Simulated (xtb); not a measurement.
# BeH4Cl2O2 (BeCl2(H2O)2): GFN0-xTB

Aim: the energy change on altering one bond length of BeH4Cl2O2 (BeCl2(H2O)2) at GFN0-xTB, from 2 runs. 

The calculation is run with xtb 6.7.1.

17 further runs of the same task are left out: 17 set aside as unsound or not needed.

## 1. The molecule

BeH4Cl2O2 has 9 atoms, charge 0, and is taken as a singlet. SMILES: `[OH2]->[Be](<-[OH2])([Cl])[Cl]`. Geometry: a GFN2-xTB relaxation, a rough one for these elements and not checked as a minimum.

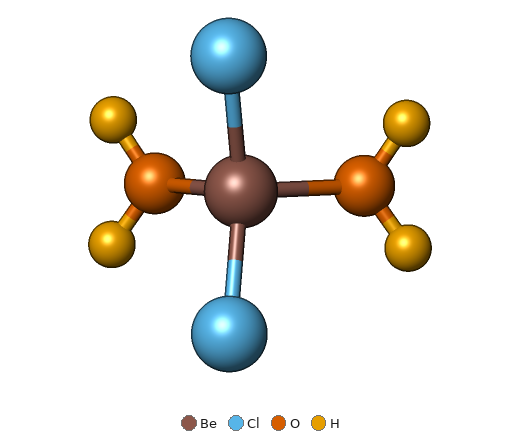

Viewed from a chosen angle; beryllium brown, chlorine blue, oxygen orange, hydrogen amber.

## 2. Energy and forces at GFN0-xTB

coord reads:

```
$coord angs
     0.5181400     0.0025400     0.3628600  Be
     0.1359200     0.2264400     2.2107700  Cl
     2.0996400    -0.2047800    -0.6773700  Cl
    -0.3624900     1.3371200    -0.4456800  O
     0.0984400     1.7740400    -1.1681900  H
    -0.7836000     1.9895300     0.1222600  H
    -0.5274900    -1.3447100    -0.1570800  O
    -1.0344700    -1.8001400     0.5217500  H
    -0.1441000    -1.9800400    -0.7693100  H
$end
```

On the command line:

```bash
$ xtb coord --json --grad --gfn0 -P 1 > xtb.out 2> xtb.err
```

Output:

```text
* xtb version 6.7.1
[...]
          :  # basis functions                  40          :
[...]
          :  # electrons                        32          :
[...]
 Zeroth order Hamiltonian       ...        0 min,  0.000 sec ( 12.051%)
[...]
         ::                     SUMMARY                     ::
         :::::::::::::::::::::::::::::::::::::::::::::::::::::
         :: total energy             -18.190051780126 Eh    ::
         :: gradient norm              0.033176095847 Eh/a0 ::
         :: HOMO-LUMO gap              5.925698659427 eV    ::
         ::.................................................::
         :: H0 energy                -18.213792774669 Eh    ::
         :: repulsion energy           0.081407388199 Eh    ::
         :: electrostat energy        -0.055288246500 Eh    ::
         :: -> Gsolv                   0.000000000000 Eh    ::
         ::    -> Gsasa                0.000000000000 Eh    ::
         ::    -> Gshift               0.000000000000 Eh    ::
         :: dispersion energy         -0.002378147156 Eh    ::
         :: short-range corr.          0.000000000000 Eh    ::
         :: add. restraining           0.000000000000 Eh    ::
         :: total charge              -0.000000000000 e     ::
         :::::::::::::::::::::::::::::::::::::::::::::::::::::
[...]
        16        2.0000           -0.4274888             -11.6326 (HOMO)
        17                         -0.2097233              -5.7069 (LUMO)
[...]
     #   Z          covCN         q      C6AA      α(0)
     1   4 Be       2.899     0.273    30.953    11.749
     2  17 Cl       0.763    -0.181   102.678    15.488
     3  17 Cl       0.763    -0.182   102.708    15.490
     4   8 O        2.295    -0.462    21.840     6.326
     5   1 H        0.805     0.253     0.880     1.473
     6   1 H        0.805     0.253     0.881     1.474
     7   8 O        2.299    -0.461    21.821     6.323
     8   1 H        0.805     0.253     0.882     1.475
     9   1 H        0.805     0.253     0.882     1.475
[...]
     #   Z sym  total        # sym  WBO       # sym  WBO       # sym  WBO
 ---------------------------------------------------------------------------
     1   4 Be   1.708 --     2 Cl   0.474     3 Cl   0.471     7 O    0.380
                             4 O    0.375
     2  17 Cl   0.534 --     1 Be   0.474
     3  17 Cl   0.532 --     1 Be   0.471
     4   8 O    2.354 --     6 H    0.974     5 H    0.974     1 Be   0.375
     5   1 H    0.990 --     4 O    0.974
     6   1 H    0.989 --     4 O    0.974
     7   8 O    2.359 --     8 H    0.974     9 H    0.974     1 Be   0.380
     8   1 H    0.989 --     7 O    0.974
     9   1 H    0.989 --     7 O    0.974
 ---------------------------------------------------------------------------
[...]
          | TOTAL ENERGY              -18.190051780126 Eh   |
          | GRADIENT NORM               0.033176095847 Eh/α |
          | HOMO-LUMO GAP               5.925698659427 eV   |
           -------------------------------------------------
[...]
```

Standard error:

```text
normal termination of xtb
```

It took 0.03 s on 1 thread of Intel Xeon Platinum 8375C at 2.90GHz (Ice Lake), shared host.

## 3. The distorted shape

input.xyz reads:

```xyz
9
start
Be     0.14941    -0.34698     0.94084
Cl    -0.23281    -0.12308     2.78875
Cl     1.73091    -0.55430    -0.09939
O     -0.73122     0.98760     0.13230
H      0.09844     1.77404    -1.16819
H     -1.15233     1.64001     0.70024
O     -0.89622    -1.69423     0.42090
H     -1.40320    -2.14966     1.09973
H     -0.51283    -2.32956    -0.19133
```

On the command line:

```bash
$ xtb input.xyz --gfn0 --grad --json | tee input.out
```

Output, shortened:

```text
* xtb version 6.7.1
[...]
          :  # basis functions                  40          :
[...]
          :  # electrons                        32          :
[...]
 Zeroth order Hamiltonian       ...        0 min,  0.000 sec ( 12.021%)
[...]
         ::                     SUMMARY                     ::
         :::::::::::::::::::::::::::::::::::::::::::::::::::::
         :: total energy             -18.086229548788 Eh    ::
         :: gradient norm              0.103293966081 Eh/a0 ::
         :: HOMO-LUMO gap              1.648662564722 eV    ::
         ::.................................................::
         :: H0 energy                -18.083862809502 Eh    ::
         :: repulsion energy           0.063728913929 Eh    ::
         :: electrostat energy        -0.063586589418 Eh    ::
         :: -> Gsolv                   0.000000000000 Eh    ::
         ::    -> Gsasa                0.000000000000 Eh    ::
         ::    -> Gshift               0.000000000000 Eh    ::
         :: dispersion energy         -0.002509063797 Eh    ::
         :: short-range corr.          0.000000000000 Eh    ::
         :: add. restraining           0.000000000000 Eh    ::
         :: total charge               0.000000000000 e     ::
         :::::::::::::::::::::::::::::::::::::::::::::::::::::
[...]
        16        2.0000           -0.4278815             -11.6432 (HOMO)
        17                         -0.3672943              -9.9946 (LUMO)
[...]
          | TOTAL ENERGY              -18.086229548788 Eh   |
          | GRADIENT NORM               0.103293966081 Eh/α |
          | HOMO-LUMO GAP               1.648662564722 eV   |
           -------------------------------------------------
[...]
```

Standard error:

```text
normal termination of xtb
```

Wall time 0.03 s (1 thread of Intel Xeon Platinum 8375C at 2.90GHz (Ice Lake), shared host).

## 4. Outcome

At GFN0-xTB:

| quantity | value |
| --- | --- |
| first shape: total energy | -18.19005 Eh |
| first shape: dipole moment | 6.91 D |
| first shape: HOMO energy | -11.63 eV |
| first shape: LUMO energy | -5.71 eV |
| first shape: HOMO–LUMO gap | 5.93 eV |
| first shape: dispersion energy | -6.24 kJ/mol |
| first shape: largest force on an atom | 0.935 eV/Å |
| first shape: mean polarisability (D4 model) | 61.3 bohr³ |
| distorted shape: total energy | -18.08623 Eh |
| distorted shape: dipole moment | 6.71 D |
| distorted shape: HOMO energy | -11.64 eV |
| distorted shape: LUMO energy | -9.99 eV |
| distorted shape: HOMO–LUMO gap | 1.65 eV |
| distorted shape: dispersion energy | -6.59 kJ/mol |
| distorted shape: largest force on an atom | 4.106 eV/Å |
| distorted shape: mean polarisability (D4 model) | 62.9 bohr³ |
| energy change with the O4–H5 bond stretched from 0.962 to 1.732 Å | 2.825 eV |

**Reading.** With the O4–H5 bond stretched from 0.962 to 1.732 Å the energy rises by 2.83 eV (65 kcal/mol). The first shape isn't relaxed at this level, so the change isn't measured from a minimum. The largest force (first shape) is 0.93 eV/Å: the shape isn't a stationary point for this species at this level.
